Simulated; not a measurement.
## Ionisation potential and electron affinity of SiSO (1T monolayer (Janus))

How far do hybrids and GW move each band edge of SiSO (1T monolayer (Janus)) on an absolute scale?

Calculated with an electronic-structure code; density functionals and G0W0, plane waves, PAW, Coulomb interaction cut off across the vacuum.

### Step 1. Set-up

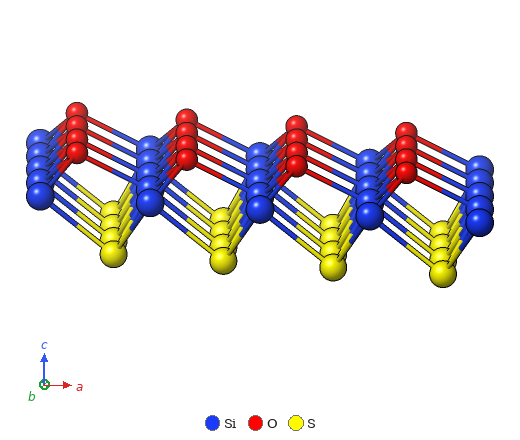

The cell as given, nearly edge on (silicon blue, oxygen red, sulfur yellow). 4×4×1 cells are drawn. Some periodic images of atoms are drawn too.

The cell holds 3 atoms: 1 Si, 1 O and 1 S. Its edges and angles: a = 2.982 Å, b = 2.982 Å, c = 27.700 Å, α = 90.0°, β = 90.0°, γ = 120.0°. Vacuum lies along c.

The structure was relaxed with PBEsol. The runs that relaxed it are not among those shown. The Coulomb interaction is cut off across the vacuum.

### Step 2. PBEsol, 9×9×1 mesh

Levels along a band path, at the cheap level, show where the edges lie and whether the meshes to come will hold them.

This step: DFT, PBEsol, plane waves, PAW; PAW set soft_1.

input.yaml reads:

```yaml
crystal:
  lattice:
    - [2.9816107688, 0.0, 0.0]
    - [-1.4908053844, 2.58215067, 0.0]
    - [0.0, 0.0, 27.7]
  atoms:
    - { symbol: Si, position: [0.0, 0.0, 0.509127614] }
    - { symbol: O, position: [0.3333333333, 0.6666666667, 0.540403649] }
    - { symbol: S, position: [0.6666666667, 0.3333333333, 0.459596351] }
  periodic: [true, true, false]
kpoints:
  mp_grid: { grid: [9, 9, 1] }
  band_path:
    path:
      - [0, 0, 0]
      - [0.5, 0, 0]
      - [0.3333333333333, 0.3333333333333, 0]
      - [0, 0, 0]
    npoints: 10
hamiltonian:
  xc: pbesol
  pseudopotentials: { kind: paw, paw: { folder: soft_1 }, xc_functional: pbe }
scf:
  occupations: { method: fermi_dirac, width: 0.02 }
  n_extra_bands: 5
output:
  eigenvalues: true
  forces: true
  stress: true
  write_density: true
  write_potential: true
  elf: true
  volumetric_format: npy
```

On the command line:

```bash
dft run input.yaml --threads 4 --pin off --max-ram 17510MiB --backend cpu --events-out ev --progress --plain --runs-dir out
```

Numbers of over 12 decimals in the logs are rounded to 6 here.

The log of the run:

```text
scf.n_extra_bands = 5 over 8 filled bands (N_el = 16.0): the run solves 13 bands
Engine: dft, aarch64-unknown-linux-gnu
Pseudopotentials: kind: paw
Pseudopotential: Si, paw, valence charge 4, recommended cutoff 420 eV (normal), soft_1/Si.paw
Pseudopotential: O, paw, valence charge 6, recommended cutoff 420 eV (normal), soft_1/O.paw
Pseudopotential: S, paw, valence charge 6, recommended cutoff 420 eV (normal), soft_1/S.paw
Functional definition: PBEsol
  exchange = pbesol_x
  correlation = pbesol_c
Crystal: 3 atoms, lattice volume = 213.261 Å³
Basis set: ecut = 420 eV, 4077 PW (Γ), exchange–correlation on 40×40×384 points (8 copies of the dense FFT grid, shifted against one another)
Bands: 13, of which v1, the nominal top of the filled ones, is band 8 counted from 1 (7 counted from 0)
Symmetry: 6 space group operations
Space group: P3m1 (ITA 156), of the structure as read, at distance tolerance 6.0e-5 Å
k-points: 12 of 81 (time reversal used)
Non-local potential: Si, projectors of the file, l = 0: 2, l = 1: 2, l = 2: 1
Non-local potential: O, projectors of the file, l = 0: 2, l = 1: 2, l = 2: 1
Non-local potential: S, projectors of the file, l = 0: 2, l = 1: 2, l = 2: 1
PAW form: soft (Blöchl's): semilocal exchange-correlation on the pseudo side does not see the compensation charge
PAW frozen core: Si, regenerated for the run's functional, and the local potential with it (the file was generated under x = pbe(κ = 0.804, μ = 0.219515), c = pbe(β = 0.066725))
PAW frozen core: O, regenerated for the run's functional, and the local potential with it (the file was generated under x = pbe(κ = 0.804, μ = 0.219515), c = pbe(β = 0.066725))
PAW frozen core: S, regenerated for the run's functional, and the local potential with it (the file was generated under x = pbe(κ = 0.804, μ = 0.219515), c = pbe(β = 0.066725))
PAW one-centre angular grid: Si, 110 points (default); XC on 64 Gauss nodes
PAW one-centre angular grid: O, 110 points (default); XC on 64 Gauss nodes
PAW one-centre angular grid: S, 110 points (default); XC on 64 Gauss nodes
Initial density: superposition of atomic densities (neutral atoms: chi_scale 0, normalization atom)
Initial wavefunctions: pseudopotential atomic-orbital guess
Functional: x = pbesol(κ = 0.804, μ = 0.123457), c = pbesol(β = 0.046)
SCF iter   1: F=—  HF=-2069.653359 eV  |F-HF|=—  |Δ(HF+E_count)|=         —  Δρ=4.44e-2  dr2=4.36e0  ethr=3.10e-3  ⟨swp⟩=17.0  Hψ=2257  notcnv=0
preconditioner: auto → none  [insulator: Δε(μ)=2.019 eV  Ē_g=12.838 eV  σ=0.020 eV  W_gap=1.00  n_scr=14 (ndim 8)  ℏωp=9.5 eV  f_vac=0.772  D(μ)=0.00/eV (n_scr^D=0)  ε∞_Penn≈1.5]
SCF iter   2: F=—  HF=-2069.181576 eV  |F-HF|=—  |Δ(HF+E_count)|=   4.72e-1  Δρ=3.82e-2  dr2=4.92e0  ethr=3.10e-3  ⟨swp⟩=5.7  Hψ=638  notcnv=0  defer=12
SCF iter   3: F=—  HF=-2068.677110 eV  |F-HF|=—  |Δ(HF+E_count)|=   5.04e-1  Δρ=1.43e-2  dr2=1.77e0  ethr=3.10e-3  ⟨swp⟩=5.8  Hψ=574  notcnv=0  defer=12
SCF iter   4: F=—  HF=-2068.435534 eV  |F-HF|=—  |Δ(HF+E_count)|=   2.42e-1  Δρ=7.42e-3  dr2=1.35e-1  ethr=3.10e-3  ⟨swp⟩=3.8  Hψ=346  notcnv=0  defer=9
SCF iter   5: F=—  HF=-2068.417500 eV  |F-HF|=—  |Δ(HF+E_count)|=   1.80e-2  Δρ=2.48e-3  dr2=5.96e-3  ethr=8.43e-4  ⟨swp⟩=4.0  Hψ=368  notcnv=0  defer=11
SCF iter   6: F=—  HF=-2068.417380 eV  |F-HF|=—  |Δ(HF+E_count)|=   1.20e-4  Δρ=5.84e-4  dr2=3.48e-4  ethr=3.72e-5  ⟨swp⟩=3.3  Hψ=388  notcnv=0  defer=11
SCF iter   7: F=—  HF=-2068.417437 eV  |F-HF|=—  |Δ(HF+E_count)|=   5.65e-5  Δρ=1.09e-4  dr2=1.20e-5  ethr=2.18e-6  ⟨swp⟩=3.0  Hψ=307  notcnv=0  defer=11
SCF iter   8: F=—  HF=-2068.417493 eV  |F-HF|=—  |Δ(HF+E_count)|=   5.67e-5  Δρ=1.50e-5  dr2=2.29e-7  ethr=7.52e-8  ⟨swp⟩=3.2  Hψ=316  notcnv=0  defer=11
SCF iter   9: F=-2068.417494 eV  HF=-2068.417494 eV  |F-HF|=6.58e-9  |Δ(HF+E_count)|=   1.81e-7  Δρ=3.47e-6  dr2=1.11e-8  ethr=6.25e-10  ⟨swp⟩=27.4  Hψ=2097  notcnv=0
SCF 1 converged in 9 iterations: F = -2068.417494 eV  dr2 = 1.11e-8
[...]
NSCF: frozen V_eff on 31 k-points
WARN: The output density's exchange-correlation potential varies sharply where the density is thin. Do not read a vacuum level from v_tot or v_xc, or from such a field of the output density. On a cell that repeats whose density bears no net charge and no dipole along the vacuum's axis use v_es (v_loc + v_h of the components); under efield.dipole_correction with no amplitude use v_es + v_field, which holds any externa [...]
SCF converged after 9 iterations
Free energy (F): -2068.417494 eV
Harris-Foulkes:  -2068.417494 eV  (|F-HF|=6.58e-9)
Internal energy: -2068.417494 eV  (E = F + TS)
E sigma→0 (E₀):  -2068.417494 eV
Fermi energy:    -4.785922 eV
--- Per-component energies (eV) ---
  E_band       = -215.163416
  E_kinetic    = 322.815004
  E_local      = -17492.470099  (includes V_loc(G=0)·N_el)
  E_nonlocal   = 107.317594
  E_hartree    = 8562.960790
  E_xc         = -217.153661
  E_vxc        = -224.579949  (∫ρ·V_xc dr)
  E_paw        = -1246.583706  (= ΣΔE_a)
  E_vpaw       = -54.166319  (= ΣTr[D̂ρ^β])
  E_aug_tail   = 0.000802  (compensation charges beyond the density's cutoff)
  E_ewald      = 7894.566984
  E_core_change = 0.128798  (= ΣΔE_core)
  E_smearing   = -0.000000  (= −TS)
  E_closure    = -0.000000  (closes the sum)
  Σ components = -2068.417494   (vs F -2068.417494, Δ=0.00e0)
--- Forces (eV/Å), atoms counted from 1 ---
  atom   1  Si     0.00000000    -0.00000000    -0.00043223
  atom   2  O      0.00000000     0.00000000     0.00009136
  atom   3  S      0.00000000    -0.00000000     0.00027295
  max |Σ_I F_I| component: 6.79e-5 eV/Å
--- 2D stress c σ (N/m, compression-positive) ---
        0.004395       0.000000       0.000000
        0.000000       0.004395       0.000000
        0.000000       0.000000       0.000000
  P = ½ c Tr σ = 0.0044 N/m
--- Band table (eV; the first three rows and the last of 12) ---
  k-point 0: bands = [... 4 lower, -10.1612, -8.4532, -5.3861, -5.3861, -4.1996, -0.5494 (-0.5549°), -0.0189, 0.4363, ... 1 higher]
  k-point 1: bands = [... 4 lower, -10.3199, -8.2665, -6.6796, -5.6530, -3.5941, -0.3507 (-0.3539°), 0.0023 (0.0001°), 0.3354, ... 1 higher]
  k-point 2: bands = [... 4 lower, -10.6899, -8.9220, -8.0048, -6.2149, -2.6246, -0.9863 (-0.9863°), 0.2166 (0.2160°), 1.0501, ... 1 higher]
  k-point 11: bands = [... 4 lower, -12.1940, -11.5200, -8.4983, -7.7120, -2.0045, 0.0858, 1.5504, 2.3872, ... 1 higher]
  ° read free of the cell's end (the report's vacuum.weakly_bound_levels)
```

Wall time 3.8 s (4 threads of Arm Neoverse V1, shared host); peak memory 0.42 GiB.

In the SCF lines HF is the Harris–Foulkes energy and dr2 the Hartree energy of the density residual, in eV; the loop may stop once dr2 is under the threshold and the program's other checks hold. Hψ counts applications of the Hamiltonian.

Numbers from this step:

* filled bands: 8
* gap: 1.186 eV
* valence top at: Γ
* conduction bottom at: Γ
* least direct gap: 1.186 eV
* cell height: 27.70 Å
* thickness between outer atoms: 2.238 Å
* ionisation potential (top face): 5.589 eV
* electron affinity (top face): 4.402 eV

The gap is direct, at Γ.

The planar mean of the electrostatic potential energy by height above the sheet's middle:

```
height above the sheet's middle (Å)  planar mean of the electrostatic potential energy (eV)
                                 -8                                                  -0.203
                                 -7                                                  -0.203
                                 -6                                                  -0.203
                                 -5                                                  -0.203
                                 -4                                                  -0.208
                                 -3                                                  -0.337
                                 -2                                                   -3.77
                                 -1                                                   -16.1
                                  0                                                   -16.5
                                  1                                                   -16.6
                                  2                                                   -1.01
                                  3                                                   0.168
                                  4                                                   0.201
                                  5                                                   0.203
                                  6                                                   0.203
                                  7                                                   0.203
                                  8                                                   0.203
```

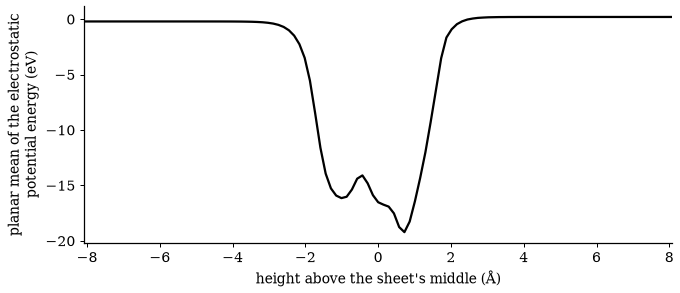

Planar mean of the electrostatic potential energy against height above the sheet's middle.

### Step 3. r2SCAN, 9×9×1 mesh

The meta-GGA depends on the orbitals through the kinetic-energy density, which usually opens the gap somewhat.

This step: DFT, r2SCAN, plane waves, PAW; PAW set soft_1.

input.yaml reads:

```yaml
crystal:
  lattice:
    - [2.9816107688, 0.0, 0.0]
    - [-1.4908053844, 2.58215067, 0.0]
    - [0.0, 0.0, 27.7]
  atoms:
    - { symbol: Si, position: [0.0, 0.0, 0.509127614] }
    - { symbol: O, position: [0.3333333333, 0.6666666667, 0.540403649] }
    - { symbol: S, position: [0.6666666667, 0.3333333333, 0.459596351] }
  periodic: [true, true, false]
kpoints:
  mp_grid: { grid: [9, 9, 1] }
  band_path:
    path: [[0.0, 0.0, 0.0], [0.5, 0.0, 0.0], [0.3333333333, 0.3333333333, 0.0]]
    npoints: 1
hamiltonian:
  xc: r2scan
  pseudopotentials: { kind: paw, paw: { folder: soft_1 } }
scf:
  occupations: { method: fixed }
  n_extra_bands: 5
output:
  eigenvalues: true
  forces: true
  stress: true
```

The log of the run:

```text
[...]
Crystal: 3 atoms, lattice volume = 213.261 Å³
Basis set: ecut = 500 eV, 5513 PW (Γ), exchange–correlation on 96×96×864 points (64 copies of the dense FFT grid, shifted against one another)
Bands: 13, of which v1, the nominal top of the filled ones, is band 8 counted from 1 (7 counted from 0)
Symmetry: 6 space group operations
[...]
k-points: 12 of 81 (time reversal used)
[...]
SCF iter   1: F=—  HF=-2115.383246 eV  |F-HF|=—  |Δ(HF+E_count)|=         —  Δρ=4.66e-2  dr2=4.75e0  dr2_τ=3.46e-1  ethr=3.10e-3  ⟨swp⟩=9.9  Hψ=1365  notcnv=0  defer=36
[...]
SCF iter  10: F=-2114.486014 eV  HF=-2114.486014 eV  |F-HF|=3.88e-9  |Δ(HF+E_count)|=   1.27e-8  Δρ=1.00e-6  dr2=5.41e-9  dr2_τ=2.43e-10  ethr=6.25e-10  ⟨swp⟩=24.6  Hψ=2260  notcnv=0
SCF 1 converged in 10 iterations: F = -2114.486014 eV  dr2 = 5.41e-9
[...]
NSCF: frozen V_eff on 3 k-points
SCF converged after 10 iterations
Free energy (F): -2114.486014 eV
[...]
Internal energy: -2114.486014 eV  (E = F + TS)
E sigma→0 (E₀):  -2114.486014 eV
Fermi energy:    -5.576621 eV
[...]
--- Forces (eV/Å), atoms counted from 1 ---
  atom   1  Si    -0.00000000    -0.00000000    -0.06403911
  atom   2  O     -0.00000000     0.00000000    -0.15297382
  atom   3  S      0.00000000    -0.00000000     0.21699049
  max |Σ_I F_I| component: 2.24e-5 eV/Å
--- 2D stress c σ (N/m, compression-positive) ---
        0.318433       0.000000       0.000000
        0.000000       0.318433       0.000000
        0.000000       0.000000       0.000000
  P = ½ c Tr σ = 0.3184 N/m
--- Band table (eV; the first three rows and the last of 12) ---
  k-point 0: bands = [... 4 lower, -10.5637, -8.7909, -5.5766, -5.5766, -3.8201, -0.2036 (-0.2368°), 0.2229, 0.6088, ... 1 higher]
  k-point 1: bands = [... 4 lower, -10.7225, -8.6091, -6.8814, -5.8557, -3.2081, 0.0173 (-0.0029°), 0.3615, 0.5793, ... 1 higher]
  k-point 2: bands = [... 4 lower, -11.0950, -9.1991, -8.3438, -6.4440, -2.2145, -0.5948 (-0.5948°), 0.6467 (0.6429°), 1.2940, ... 1 higher]
  k-point 11: bands = [... 4 lower, -12.5705, -11.9077, -8.8457, -8.0149, -1.6548, 0.4619, 2.1940, 2.9885, ... 1 higher]
  ° read free of the cell's end (the report's vacuum.weakly_bound_levels)
```

Wall time 5.6 s (4 threads); peak memory 0.86 GiB; 21 s of CPU time.

This step gave:

```
gap                             : 1.756 eV
valence top at                  : Γ
conduction bottom at            : Γ
least direct gap                : 1.756 eV
cell height                     : 27.70 Å
thickness between outer atoms   : 2.238 Å
ionisation potential (top face) : 5.749 eV
electron affinity (top face)    : 3.993 eV
```

The gap stands +0.57 eV against PBEsol.

### Step 4. HSE06, 6×6×1 mesh

The screened hybrid is the usual rung above semilocal functionals: a quarter of exact exchange, cut off beyond a few ångström.

This step: DFT, HSE06, plane waves, PAW; PAW set soft_1.

Changes to input.yaml since step 3:

```diff
@@ -11,3 +11,3 @@
 kpoints:
-  mp_grid: { grid: [9, 9, 1] }
+  mp_grid: { grid: [6, 6, 1] }
   band_path:
@@ -16,3 +16,3 @@
 hamiltonian:
-  xc: r2scan
+  xc: hse06
   pseudopotentials: { kind: paw, paw: { folder: soft_1 } }
@@ -21,5 +21,4 @@
   n_extra_bands: 5
+  convergence: { dr2_threshold: 1.0e-10 }
 output:
   eigenvalues: true
-  forces: true
-  stress: true
```

The log of the run:

```text
[...]
davidson cushion auto → on  (no smearing: the cushion is to keep the highest requested band from converging to the state above it; pin scf.eigensolver.cushion to override)
Crystal: 3 atoms, lattice volume = 213.261 Å³
Basis set: ecut = 420 eV, 4077 PW (Γ)
Bands: 13, of which v1, the nominal top of the filled ones, is band 8 counted from 1 (7 counted from 0)
Symmetry: 6 space group operations
[...]
k-points: 7 of 36 (time reversal used)
[...]
k-point 0: bands = [... 4 lower, -11.2671, -9.4994, -5.9666, -5.9666, -3.6682, -0.4785, 0.0469, 0.4268, ... 1 higher]
  k-point 1: bands = [... 4 lower, -11.6179, -9.1877, -8.5061, -6.5425, -2.4314, -0.0989, 0.2067, 0.7207, ... 1 higher]
  k-point 2: bands = [... 4 lower, -12.2334, -11.1216, -8.9092, -7.4285, -2.6196, 0.1251, 0.7598, 2.2316, ... 1 higher]
  k-point 6: bands = [... 4 lower, -13.4761, -12.6561, -9.5843, -8.5071, -1.3576, 0.7544, 2.5270, 3.2684, ... 1 higher]
  the weakly bound empty levels are not read free of the cell's end (exact_exchange)
[key lines of the parts left out:]
Free energy (F): -2107.001688 eV
Fermi energy:    -5.966599 eV
```

Run time: 35 s. Hardware: 4 threads; peak memory 1.1 GiB.

Numbers from this step:

- gap: 2.298 eV
- valence top at: Γ
- conduction bottom at: Γ
- least direct gap: 2.298 eV
- ionisation potential (top face): 6.177 eV
- electron affinity (top face): 3.879 eV

The gap stands +1.11 eV against PBEsol.

### Step 5. PBE0, 6×6×1 mesh

PBE0 keeps its quarter of exact exchange at all distances, which suits crystals with ε∞ near 4 best.

This step: DFT, PBE0, plane waves, PAW; PAW set soft_1.

Changes to input.yaml since step 4:

```diff
@@ -16,3 +16,3 @@
 hamiltonian:
-  xc: hse06
+  xc: pbe0
   pseudopotentials: { kind: paw, paw: { folder: soft_1 } }
@@ -21,3 +21,2 @@
   n_extra_bands: 5
-  convergence: { dr2_threshold: 1.0e-10 }
 output:
```

The log of the run:

```text
[...]
Crystal: 3 atoms, lattice volume = 213.261 Å³
Basis set: ecut = 420 eV, 4077 PW (Γ)
Bands: 13, of which v1, the nominal top of the filled ones, is band 8 counted from 1 (7 counted from 0)
Symmetry: 6 space group operations
[...]
k-points: 7 of 36 (time reversal used)
[...]
k-point 0: bands = [... 4 lower, -11.6596, -9.9055, -6.3421, -6.3421, -3.3114, -0.2964, 0.1995, 0.5307, ... 1 higher]
  k-point 1: bands = [... 4 lower, -12.0142, -9.5905, -8.9045, -6.9202, -2.0627, 0.1753, 0.4832, 0.8649, ... 1 higher]
  k-point 2: bands = [... 4 lower, -12.6337, -11.5356, -9.3092, -7.8120, -2.2571, 0.4897, 1.1150, 2.4086, ... 1 higher]
  k-point 6: bands = [... 4 lower, -13.9029, -13.0748, -9.9897, -8.9006, -0.9806, 1.1273, 2.9172, 3.6519, ... 1 higher]
  the weakly bound empty levels are not read free of the cell's end (exact_exchange)
[key lines of the parts left out:]
Free energy (F): -2107.460639 eV
Fermi energy:    -6.342112 eV
```

Run time: 38 s. Hardware: 4 threads; peak memory 1.1 GiB; 2.2 min of CPU time.

Numbers from this step:

```
gap                             : 3.031 eV
valence top at                  : Γ
conduction bottom at            : Γ
least direct gap                : 3.031 eV
ionisation potential (top face) : 6.557 eV
electron affinity (top face)    : 3.527 eV
```

The gap stands +1.84 eV against PBEsol.

### Step 6. G0W0@PBEsol, 75 bands, 6×6×1 mesh

Now the one-shot GW correction: screening in the RPA, then the self-energy of the levels asked for. This step takes PAW set soft_1 files.

This step: G0W0 on PBEsol, plane waves, PAW; PAW set soft_1.

input.yaml reads:

```yaml
crystal:
  lattice:
    - [2.9816107688, 0.0, 0.0]
    - [-1.4908053844, 2.58215067, 0.0]
    - [0.0, 0.0, 27.7]
  atoms:
    - { symbol: Si, position: [0.0, 0.0, 0.509127614] }
    - { symbol: O, position: [0.3333333333, 0.6666666667, 0.540403649] }
    - { symbol: S, position: [0.6666666667, 0.3333333333, 0.459596351] }
  periodic: [true, true, false]
kpoints:
  mp_grid: { grid: [6, 6, 1] }
hamiltonian:
  xc: pbesol
  pseudopotentials: { kind: paw, paw: { folder: soft_1 }, xc_functional: pbe }
scf:
  occupations: { method: fixed }
gw:
  n_empty_bands: 67
  ecut_chi: 27.0
  qp_bands: [v2, c2]
  qp_kpoints: band_edges
  screening: { model: contour_deformation }
```

The log of the run:

```text
[...]
Crystal: 3 atoms, lattice volume = 213.261 Å³
Basis set: ecut = 420 eV, 4077 PW (Γ)
Bands: 12, of which v1, the nominal top of the filled ones, is band 8 counted from 1 (7 counted from 0)
Symmetry: 6 space group operations
[...]
k-points: 7 of 36 (time reversal used)
[...]
1    10     -0.5948    -7.7760    -3.4566   -12.8309  0.8018     1.0376     1.0036  root
[...]
6     7     -8.4943   -23.2424     4.1374   -18.1862  0.7609    -9.4437    -9.4131  root
     6     8     -7.7042   -19.8732     2.8899   -16.4062  0.7779    -8.2887    -8.2812  root
     6     9     -1.9998   -10.5694    -3.5466   -15.8254  0.7891    -0.2341    -0.2904  root
     6    10      0.0908    -8.2280    -3.7237   -13.5716  0.7861     1.7424     1.7108  root
[key lines of the parts left out:]
SCF converged after 9 iterations
Free energy (F): -2068.401446 eV
Fermi energy:    -5.375410 eV
```

Run time: 8 s. Hardware: 4 threads; peak memory 0.57 GiB.

Numbers from this step:

| Property | Result |
| --- | --- |
| bands summed | 75 |
| plane waves in the screening matrix | 77 |
| G0W0 gap on the mesh | 2.708 eV |
| k of the valence top | 0, 0, 0 |
| k of the conduction bottom | 0, 0, 0 |
| starting gap on the mesh | 1.179 eV |
| least direct G0W0 gap on the computed points | 2.708 eV |

The gap on the mesh goes from 1.18 eV to 2.71 eV, a correction of +1.53 eV. Between the two edge states, bare exchange in place of the xc potential would open the gap by 6.97 eV, and correlation takes back 5.44 eV.

(Part 1 of 2 ends here.)

[Paths, hosts, dates, memory and timing lines, banners, echoed tables and standing remarks are left out of the program output.]

[Logs are printed without paths, hosts, clocks, repeated set-up lines and the standing remarks that a program may print on its own settings, such as how far it seeks lower states.]

[Runs of the session that timed out or met a known fault of the program may be left out.]

[Cells called generated may have been cut or substituted from an entry of the Crystallography Open Database or the Materials Project.]

[Hosts, paths, dates, database ids (printed as entryN), source tags and the programs' standing remarks are cut or masked in the printed files.]
